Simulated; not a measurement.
# FH7OSi2: the cost of one run

Method: UKS B3LYP/def2-SVP.

## Step 1: Starting point

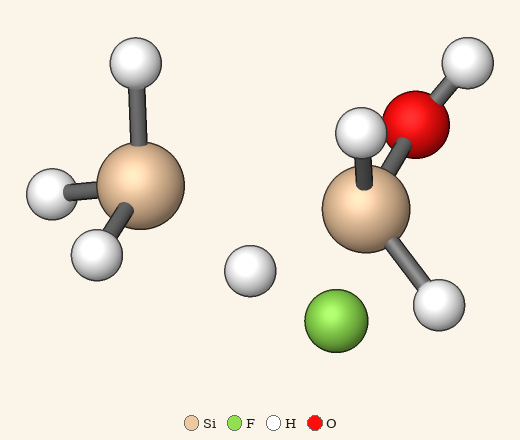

Start, viewed from a chosen angle; silicon light orange, fluorine green, hydrogen white, oxygen red.

As a file:

```xyz
11

Si   -0.8995    0.0175    0.5555
F    -0.4500   -1.9283    0.3955
H    -2.2480   -0.5189    0.4817
H    -1.1275    1.4728    0.3611
O    -0.1072   -0.0883    1.9680
H     0.2390   -1.1991   -0.2775
Si    0.9699    0.2312   -1.2361
H    -0.2701    0.5621    2.6421
H     0.2472    0.4241   -2.4950
H     1.4593    1.5476   -0.8286
H     2.1869   -0.5208   -1.5669
```

## Step 2: A restrained relaxation towards end A

Springs on the bonds that form and break draw the guess towards this end; the thresholds are loose.

Input file input.yaml:

```yaml
crystal:
  periodic: [false, false, false]
  atoms:
    - { symbol: Si, position_ang: [-0.8995, 0.0175, 0.5555] }
    - { symbol: F, position_ang: [-0.45, -1.9283, 0.3955] }
    - { symbol: H, position_ang: [-2.248, -0.5189, 0.4817] }
    - { symbol: H, position_ang: [-1.1275, 1.4728, 0.3611] }
    - { symbol: O, position_ang: [-0.1072, -0.0883, 1.968] }
    - { symbol: H, position_ang: [0.239, -1.1991, -0.2775] }
    - { symbol: Si, position_ang: [0.9699, 0.2312, -1.2361] }
    - { symbol: H, position_ang: [-0.2701, 0.5621, 2.6421] }
    - { symbol: H, position_ang: [0.2472, 0.4241, -2.495] }
    - { symbol: H, position_ang: [1.4593, 1.5476, -0.8286] }
    - { symbol: H, position_ang: [2.1869, -0.5208, -1.5669] }
magnetization:
  spin_polarized: true
basis:
  gaussian: { orbitals: def2-SVP }
hamiltonian:
  xc: b3lyp
relax:
  f_tol: 0.15
  max_steps: 25
  restrain:
    - { distance: [0, 6], at: 3.52, k: 30.0 }
    - { distance: [5, 1], at: 2.18, k: 30.0 }
    - { distance: [0, 1], at: 1.68, k: 30.0 }
    - { distance: [5, 6], at: 1.42, k: 30.0 }
```

Launch:

```bash
$ dft run input.yaml --threads 4 --pin off --max-ram 5120MiB --backend cpu --events-out ev --progress --plain --runs-dir out
```

What time and memory should one allow on 4 threads of Arm Neoverse N1, shared host?

About 73 s, with a peak of 0.28 GiB.
